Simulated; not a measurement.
## BiAs (buckled honeycomb monolayer): band gap by G0W0 on PBEsol

Wanted: the fundamental gap of BiAs (buckled honeycomb monolayer) with a many-body correction, and what it costs.

Calculated with an electronic-structure code; PBEsol, then G0W0 on it, plane waves, PAW.

## 1. The structure

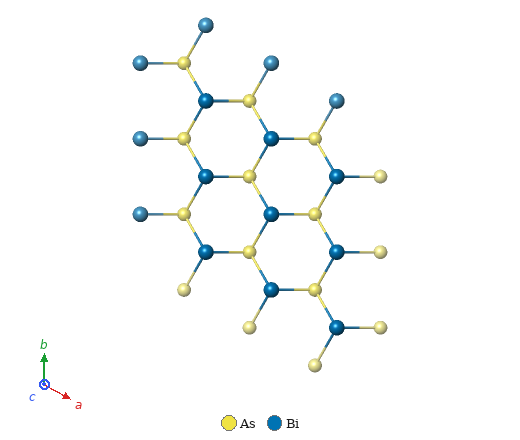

Start, viewed from above; arsenic yellow, bismuth blue. 3×3×1 cells are drawn. Some periodic images of atoms are drawn too.

The cell holds 2 atoms: 1 As and 1 Bi. Cell: a = 3.847 Å, b = 3.847 Å, c = 30.100 Å, α = 90.0°, β = 90.0°, γ = 120.0°. Vacuum lies along c.

The start is a generated structure, not a measured one. Spin-orbit coupling is left out unless a step names it. The Coulomb interaction is cut off across the vacuum.

## 2. Relaxing the structure

Gaps follow bond lengths, so the structure is brought to rest first.

This step: DFT, PBEsol, plane waves, PAW; PAW set soft_1.

Input file input.yaml:

```yaml
crystal:
  lattice:
    - [3.847154442, 0.0, 0.0]
    - [-1.923577221, 3.3317334791, 0.0]
    - [0.0, 0.0, 30.1]
  atoms:
    - { symbol: As, position: [0.3333333333, 0.6666666667, 0.4757597097] }
    - { symbol: Bi, position: [0.6666666667, 0.3333333333, 0.5242402903] }
  periodic: [true, true, false]
kpoints:
  mp_grid: { grid: [6, 6, 1] }
hamiltonian:
  xc: pbesol
  pseudopotentials: { kind: paw, paw: { folder: soft_1 }, xc_functional: pbe }
scf:
  occupations: { method: fermi_dirac, width: 0.02 }
relax:
  f_tol: 0.01
  max_steps: 100
  cell: {}
```

On the command line:

```
$ dft run input.yaml --threads 4 --pin off --max-ram 17510MiB --backend cpu --events-out ev --progress --plain --runs-dir out
```

Numbers of over 12 decimals in the logs are rounded to 6 here.

Log:

```text
Engine: dft, x86_64-unknown-linux-gnu
Pseudopotentials: kind: paw
Pseudopotential: As, paw, valence charge 15, recommended cutoff 420 eV (normal), soft_1/As.paw
Pseudopotential: Bi, paw, valence charge 15, recommended cutoff 420 eV (normal), soft_1/Bi.paw
Functional definition: PBEsol
  exchange = pbesol_x
  correlation = pbesol_c
Crystal: 2 atoms, lattice volume = 385.813 Å³
Basis set: ecut = 420 eV, 7517 PW (Γ), exchange–correlation on 54×54×432 points (8 copies of the dense FFT grid, shifted against one another)
Bands: 19, of which v1, the nominal top of the filled ones, is band 15 counted from 1 (14 counted from 0)
Symmetry: 6 space group operations
Space group: P3m1 (ITA 156), of the structure as read, at distance tolerance 7.3e-5 Å
k-points: 7 of 36 (time reversal used)
Non-local potential: As, projectors of the file, l = 0: 2, l = 1: 2, l = 2: 3, l = 3: 1
Non-local potential: Bi, projectors of the file, l = 0: 2, l = 1: 2, l = 2: 2, l = 3: 1
PAW form: soft (Blöchl's): semilocal exchange-correlation on the pseudo side does not see the compensation charge
PAW frozen core: As, regenerated for the run's functional, and the local potential with it (the file was generated under x = pbe(κ = 0.804, μ = 0.219515), c = pbe(β = 0.066725))
PAW frozen core: Bi, regenerated for the run's functional, and the local potential with it (the file was generated under x = pbe(κ = 0.804, μ = 0.219515), c = pbe(β = 0.066725))
PAW one-centre angular grid: As, 590 points (default); XC on 64 Gauss nodes
PAW one-centre angular grid: Bi, 590 points (default); XC on 64 Gauss nodes
Initial density: superposition of atomic densities (neutral atoms: chi_scale 0, normalization atom)
Initial wavefunctions: pseudopotential atomic-orbital guess
Functional: x = pbesol(κ = 0.804, μ = 0.123457), c = pbesol(β = 0.046)
SCF iter   1: F=—  HF=-17057.215797 eV  |F-HF|=—  |Δ(HF+E_count)|=         —  Δρ=1.09e-2  dr2=1.47e0  ethr=3.10e-3  ⟨swp⟩=14.0  Hψ=1131  notcnv=0
preconditioner: auto → none  [insulator: Δε(μ)=1.591 eV  Ē_g=9.360 eV  σ=0.020 eV  W_gap=1.00  n_scr=16 (ndim 8)  ℏωp=6.0 eV  f_vac=0.797  D(μ)=0.00/eV (n_scr^D=0)  ε∞_Penn≈1.4]
SCF iter   2: F=—  HF=-17058.220876 eV  |F-HF|=—  |Δ(HF+E_count)|=    1.01e0  Δρ=1.50e-2  dr2=1.13e1  ethr=3.10e-3  ⟨swp⟩=6.1  Hψ=415  notcnv=0  recentre
SCF iter   3: F=—  HF=-17057.048021 eV  |F-HF|=—  |Δ(HF+E_count)|=    1.17e0  Δρ=6.72e-3  dr2=4.34e-1  ethr=3.10e-3  ⟨swp⟩=4.7  Hψ=454  notcnv=0
SCF iter   4: F=—  HF=-17056.987612 eV  |F-HF|=—  |Δ(HF+E_count)|=   6.04e-2  Δρ=2.96e-3  dr2=2.54e-2  ethr=1.45e-3  ⟨swp⟩=3.3  Hψ=202  notcnv=0
SCF iter   5: F=—  HF=-17056.983550 eV  |F-HF|=—  |Δ(HF+E_count)|=   4.06e-3  Δρ=3.98e-4  dr2=2.14e-3  ethr=8.45e-5  ⟨swp⟩=4.7  Hψ=289  notcnv=0
SCF iter   6: F=—  HF=-17056.983264 eV  |F-HF|=—  |Δ(HF+E_count)|=   2.86e-4  Δρ=1.99e-4  dr2=5.92e-5  ethr=7.15e-6  ⟨swp⟩=2.7  Hψ=242  notcnv=0
SCF iter   7: F=—  HF=-17056.983311 eV  |F-HF|=—  |Δ(HF+E_count)|=   4.63e-5  Δρ=6.77e-5  dr2=8.53e-6  ethr=1.97e-7  ⟨swp⟩=3.0  Hψ=271  notcnv=0
SCF iter   8: F=—  HF=-17056.983313 eV  |F-HF|=—  |Δ(HF+E_count)|=   2.15e-6  Δρ=1.17e-5  dr2=5.73e-7  ethr=2.84e-8  ⟨swp⟩=3.6  Hψ=279  notcnv=0
SCF iter   9: F=—  HF=-17056.983313 eV  |F-HF|=—  |Δ(HF+E_count)|=   2.81e-8  Δρ=4.19e-6  dr2=1.35e-7  ethr=3.33e-10  ⟨swp⟩=7.1  Hψ=604  notcnv=0
SCF iter  10: F=-17056.983313 eV  HF=-17056.983313 eV  |F-HF|=3.67e-10  |Δ(HF+E_count)|=   1.52e-9  Δρ=4.21e-7  dr2=6.96e-10  ethr=3.33e-10  ⟨swp⟩=5.0  Hψ=436  notcnv=0
SCF 1 converged in 10 iterations: F = -17056.983313 eV  dr2 = 6.96e-10
  greatest PAW one-centre occupation: 0.999 electrons in one spin orbital (limit 2), on the As atom at site 0 (counted from 0), in its partial waves of l = 2
relax step   1: F+E_penalty+E_count = -17056.98331284 eV  Δ(F+E_penalty+E_count) = +0.000e0 eV  max|allowed force component| = 1.300e0 eV/Å  Δτ_max = 0.0000 Å  P = +2.384 N/m  Ω = 385.813 Å³  fix = [c, alpha, beta]  reactions: c +0.000 N/m  (10 SCF iters, dr2 threshold 1.00e-7 eV, accepted)
[...]
relax step   2: F+E_penalty+E_count = -17056.70768444 eV  Δ(F+E_penalty+E_count) = +2.756e-1 eV  max|allowed force component| = 2.214e0 eV/Å  Δτ_max = 0.1950 Å  P = -1.151 N/m  Ω = 389.855 Å³  energy of the carried Pulay correction = -6.479e-5 eV  fix = [c, alpha, beta]  (8 SCF iters, dr2 threshold 2.00e-7 eV, rejected (line search))
[...]
relax step   3: F+E_penalty+E_count = -17057.06903443 eV  Δ(F+E_penalty+E_count) = -8.572e-2 eV  max|allowed force component| = 3.054e-1 eV/Å  Δτ_max = 0.0640 Å  P = +0.130 N/m  Ω = 396.340 Å³  energy of the carried Pulay correction = -1.673e-4 eV  fix = [c, alpha, beta]  reactions: c +0.000 N/m  (11 SCF iters, accepted)
[...]
relax step   4: F+E_penalty+E_count = -17057.07557121 eV  Δ(F+E_penalty+E_count) = -6.537e-3 eV  max|allowed force component| = 4.402e-2 eV/Å  Δτ_max = 0.0161 Å  P = +0.144 N/m  Ω = 399.716 Å³  energy of the carried Pulay correction = -2.200e-4 eV  fix = [c, alpha, beta]  reactions: c +0.000 N/m  (6 SCF iters, dr2 threshold 2.00e-7 eV, accepted)
[...]
relax step   5: F+E_penalty+E_count = -17057.07616760 eV  Δ(F+E_penalty+E_count) = -5.964e-4 eV  max|allowed force component| = 1.026e-2 eV/Å  Δτ_max = 0.0048 Å  P = +0.052 N/m  Ω = 402.042 Å³  energy of the carried Pulay correction = -2.561e-4 eV  fix = [c, alpha, beta]  reactions: c +0.000 N/m  (6 SCF iters, dr2 threshold 1.21e-7 eV, accepted)
[...]
relax step   6: F+E_penalty+E_count = -17057.07619506 eV  Δ(F+E_penalty+E_count) = -2.746e-5 eV  max|allowed force component| = 4.361e-3 eV/Å  Δτ_max = 0.0003 Å  P = +0.009 N/m  Ω = 402.696 Å³  energy of the carried Pulay correction = -2.662e-4 eV  fix = [c, alpha, beta]  reactions: c +0.000 N/m  (6 SCF iters, dr2 threshold 6.57e-9 eV, accepted)
[...]
relax step   7: F+E_penalty+E_count = -17057.07646533 eV  Δ(F+E_penalty+E_count) = -2.703e-4 eV  max|allowed force component| = 4.258e-3 eV/Å  Δτ_max = 0.0000 Å  P = +0.010 N/m  Ω = 402.696 Å³  fix = [c, alpha, beta]  reactions: c +0.000 N/m  stress off target by 9.75e-3 N/m on what of the cell is left free  SCF on the basis re-selected at this cell (its energy is not comparable with the rows above)  (8 SCF iters)
basis re-selected at this cell: Δ(F+E_penalty+E_count) = -2.703e-4 eV, ΔP = +0.001 N/m vs the last step (what re-selecting the basis moved, of the pressure what is left beyond the Pulay correction that the steps carried, after the strain that the cell walked since its last selection, with what the two solves' SCF thresholds leave and, on support functions, any second-order correction that the steps lacked; it is no m [...]
SCF converged after 8 iterations
Free energy (F): -17057.076465 eV
Harris-Foulkes:  -17057.076465 eV  (|F-HF|=2.25e-8)
Internal energy: -17057.076465 eV  (E = F + TS)
E sigma→0 (E₀):  -17057.076465 eV
Fermi energy:    -4.203197 eV
--- Per-component energies (eV) ---
  E_band       = -768.433413
  E_kinetic    = 350.995975
  E_local      = -42827.756883  (includes V_loc(G=0)·N_el)
  E_nonlocal   = 18.478314
  E_hartree    = 21150.991354
  E_xc         = -218.948680
  E_vxc        = -202.698656  (∫ρ·V_xc dr)
  E_paw        = -12480.953383  (= ΣΔE_a)
  E_vpaw       = -409.435206  (= ΣTr[D̂ρ^β])
  E_aug_tail   = 0.000204  (compensation charges beyond the density's cutoff)
  E_ewald      = 16949.060409
  E_core_change = 1.056224  (= ΣΔE_core)
  E_smearing   = -0.000000  (= −TS)
  E_closure    = 0.000000  (closes the sum)
  Σ components = -17057.076465   (vs F -17057.076465, Δ=0.00e0)
--- Forces (eV/Å), atoms counted from 1 ---
  atom   1  As     0.00000000     0.00000000    -0.00425776
  atom   2  Bi     0.00000000    -0.00000000     0.00425784
  max |Σ_I F_I| component: 7.72e-8 eV/Å
--- 2D stress c σ (N/m, compression-positive) ---
        0.009752      -0.000000       0.000000
       -0.000000       0.009752      -0.000000
        0.000000      -0.000000       0.000000
  P = ½ c Tr σ = 0.0098 N/m
--- Relaxed structure (6 steps of the walk, 5 accepted, 1 SCFs on fresh bases) ---
  F+E_penalty+E_count = -17057.07646533 eV   max|allowed force component| = 4.258e-3 eV/Å   (the final SCF, on the basis selected at the relaxed cell)
  cell:  # Å, volume = 402.6962 Å³
    - [3.930431, 0.0, 0]
    - [-1.965216, 3.403853, 0]
    - [0, 0, 30.1]
  atoms:
    - { symbol: As, position: [0.333333, 0.666667, 0.474336] }
    - { symbol: Bi, position: [0.666667, 0.333333, 0.525664] }
```

The job ended after 6.5 s (4 threads of Intel Xeon 6975P-C (Granite Rapids), shared host; peak memory 0.66 GiB).

Relaxation path:

```tsv
step	energy less that of the first step (eV)	largest force component (eV/Å)	volume (Å³)
1	0.0000	1.3000	385.81
2	0.2756	2.2144	389.86
3	-0.0857	0.3054	396.34
4	-0.0923	0.0440	399.72
5	-0.0929	0.0103	402.04
6	-0.0929	0.0044	402.70
7*	-0.0932	0.0043	402.70
```

Relaxation steps marked * repeat the geometry before them on a plane-wave basis chosen anew for their cell, so energy and pressure can jump there. Relaxation step 2 was tried and not accepted.

Forces are held to the 6 operations that the run works with; a distortion that breaks them can't arise in this run.

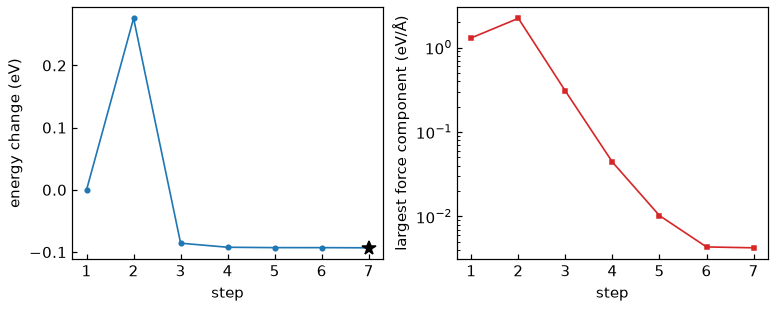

Energy and largest force along the relaxation. Stars mark steps on a basis chosen anew.

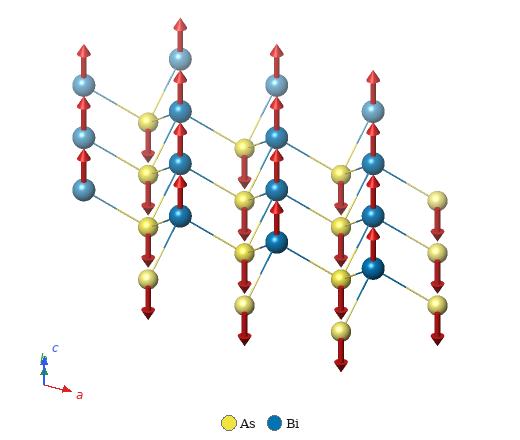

Displacements in the relaxation, exaggerated, measured against the changing cell; the longest in the cell stands for 0.04 Å. 3×3×1 cells are drawn. Some periodic images of atoms are drawn too.

```tsv
cell as run	before	after	change
a (Å)	3.847	3.930	+2.2 %
b (Å)	3.847	3.930	+2.2 %
```

The atoms that moved most (Å, along periodic axes as changes of fractional coordinates times the final cell, across vacuum about the mean position):

```tsv
atom	dx	dy	dz	length
As1	0.000	0.000	-0.043	0.043
Bi2	0.000	0.000	0.043	0.043
```

The relaxed structure:

```cif
data_structure
_symmetry_space_group_name_H-M 'P 1'
_symmetry_Int_Tables_number 1
_cell_length_a 3.9304
_cell_length_b 3.9304
_cell_length_c 30.1000
_cell_angle_alpha 90.000
_cell_angle_beta 90.000
_cell_angle_gamma 120.000
_cell_volume 402.70
loop_
_atom_site_label
_atom_site_type_symbol
_atom_site_fract_x
_atom_site_fract_y
_atom_site_fract_z
_atom_site_occupancy
As1 As 0.33333 0.66667 0.47434 1
Bi2 Bi 0.66667 0.33333 0.52566 1
```

## 3. The PBEsol band structure

Levels along a band path, at the cheap level, show where the edges lie and whether the meshes to come will hold them.

The cell differs from the one that the last finished run ended in (c 30.100 → 26.300 Å).

Input file input.yaml:

```yaml
crystal:
  lattice:
    - [3.9304314177, 0.0, 0.0]
    - [-1.9652157088, 3.4038534556, 0.0]
    - [0.0, 0.0, 26.3]
  atoms:
    - { symbol: As, position: [0.3333333333, 0.6666666667, 0.4706278333] }
    - { symbol: Bi, position: [0.6666666667, 0.3333333333, 0.5293721667] }
  periodic: [true, true, false]
kpoints:
  mp_grid: { grid: [6, 6, 1] }
  band_path:
    path:
      - [0, 0, 0]
      - [0.5, 0, 0]
      - [0.3333333333333, 0.3333333333333, 0]
      - [0, 0, 0]
    npoints: 10
hamiltonian:
  xc: pbesol
  pseudopotentials: { kind: paw, paw: { folder: soft_1 }, xc_functional: pbe }
scf:
  occupations: { method: fermi_dirac, width: 0.02 }
  n_extra_bands: 4
output:
  eigenvalues: true
  forces: true
  stress: true
  write_density: true
  write_potential: true
  elf: true
  volumetric_format: npy
```

Log:

```text
[...]
Crystal: 2 atoms, lattice volume = 351.858 Å³
Basis set: ecut = 420 eV, 6951 PW (Γ), exchange–correlation on 54×54×360 points (8 copies of the dense FFT grid, shifted against one another)
Bands: 19, of which v1, the nominal top of the filled ones, is band 15 counted from 1 (14 counted from 0)
Symmetry: 6 space group operations
[...]
k-points: 7 of 36 (time reversal used)
[...]
SCF iter   1: F=—  HF=-17057.313429 eV  |F-HF|=—  |Δ(HF+E_count)|=         —  Δρ=1.10e-2  dr2=1.63e0  ethr=3.10e-3  ⟨swp⟩=13.6  Hψ=1126  notcnv=0
[...]
SCF iter  10: F=-17057.076463 eV  HF=-17057.076463 eV  |F-HF|=2.44e-10  |Δ(HF+E_count)|=   6.74e-9  Δρ=5.51e-7  dr2=1.54e-9  ethr=3.33e-10  ⟨swp⟩=11.6  Hψ=903  notcnv=0
SCF 1 converged in 10 iterations: F = -17057.076463 eV  dr2 = 1.54e-9
[...]
NSCF: frozen V_eff on 31 k-points
SCF converged after 10 iterations
Free energy (F): -17057.076463 eV
[...]
Internal energy: -17057.076463 eV  (E = F + TS)
E sigma→0 (E₀):  -17057.076463 eV
Fermi energy:    -4.203141 eV
[...]
--- Forces (eV/Å), atoms counted from 1 ---
  atom   1  As    -0.00000000     0.00000000    -0.00426026
  atom   2  Bi     0.00000000     0.00000000     0.00426252
  max |Σ_I F_I| component: 2.26e-6 eV/Å
--- 2D stress c σ (N/m, compression-positive) ---
        0.009783      -0.000000       0.000000
       -0.000000       0.009783       0.000000
        0.000000       0.000000       0.000000
  P = ½ c Tr σ = 0.0098 N/m
--- Band table (eV; the first three rows and the last of 7) ---
  k-point 0: bands = [... 11 lower, -12.5389, -5.4841, -4.7689, -4.7689, -3.6510, -1.4671, -1.4671, -0.7593]
  k-point 1: bands = [... 11 lower, -12.5989, -6.7059, -5.3841, -5.3180, -3.0379, -1.5828 (-1.5828°), -1.0388, -0.3206]
  k-point 2: bands = [... 11 lower, -13.1745, -8.0513, -6.0885, -5.7855, -3.5323, -1.5205, -0.7854, 0.4917]
  k-point 6: bands = [... 11 lower, -14.5921, -8.5582, -6.8718, -6.7284, -3.1695, -1.3249, -0.7135, 2.2115]
  ° read free of the cell's end (the report's vacuum.weakly_bound_levels)
```

Elapsed: 2.1 s, on 4 threads; peak memory 0.63 GiB.

In the SCF lines HF is the Harris–Foulkes energy and dr2 the Hartree energy of the density residual, in eV; the loop may stop once dr2 is under the threshold and the program's other checks hold. Hψ counts applications of the Hamiltonian.

This step gave:

```yaml
filled_bands: 15
gap: 1.118 eV
valence_top_at: Γ
conduction_bottom_at: Γ
least_direct_gap: 1.118 eV
cell_height: 26.3 Å
thickness_between_outer_atoms: 1.545 Å
ionisation_potential_top_face: 4.297 eV
electron_affinity_top_face: 3.179 eV
```

The gap is direct, at Γ.

Electronic bands along the path, in eV, zero at the top of the highest nominally filled band:

```tsv
point	band 12	band 13	band 14	band 15	band 16	band 17	band 18	band 19
Γ	-7.77	-0.72	0.00	0.00	1.12	3.30	3.30	4.01
M	-9.24	-3.37	-1.68	-1.62	1.61	2.70	3.96	5.51
K	-9.82	-3.79	-2.10	-1.96	1.60	3.44	4.06	6.98
Γ	-7.77	-0.72	0.00	0.00	1.12	3.30	3.30	4.01
```

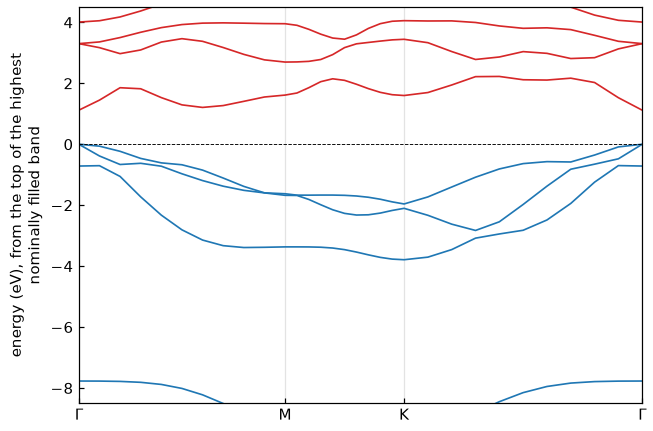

Electronic bands along the path; lines of filled and empty bands in two colours.

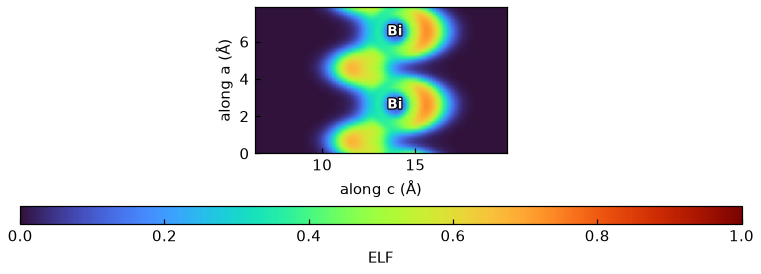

ELF in the ca plane at fractional y = 0.333, with atoms of Bi within 0.2 Å of it. It is the smooth field of the valence electrons, not physical close to the nuclei. The far vacuum is left out of the map.

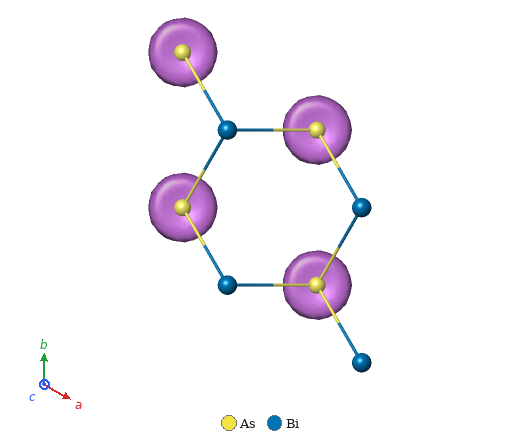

Surface of ELF = 0.79. 2×2×1 cells are drawn.

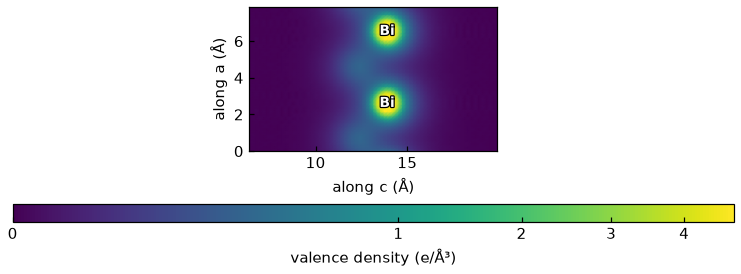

Valence density in the ca plane at fractional y = 0.333, with atoms of Bi within 0.2 Å of it. It is the smooth field of the valence electrons, not physical close to the nuclei. The colour scale is stretched toward low values. The far vacuum is left out of the map.

(Part 1 of 2 ends here.)

[Paths, hosts, dates, memory and timing lines, banners, echoed tables and standing remarks are left out of the program output.]

[Logs are printed without paths, hosts, clocks, repeated set-up lines and the standing remarks that a program may print on its own settings, such as how far it seeks lower states.]

[Runs of the session that timed out or met a known fault of the program may be left out.]

[Cells called generated may have been cut or substituted from an entry of the Crystallography Open Database or the Materials Project.]

[Hosts, paths, dates, database ids (printed as entryN), source tags and the programs' standing remarks are cut or masked in the printed files.]
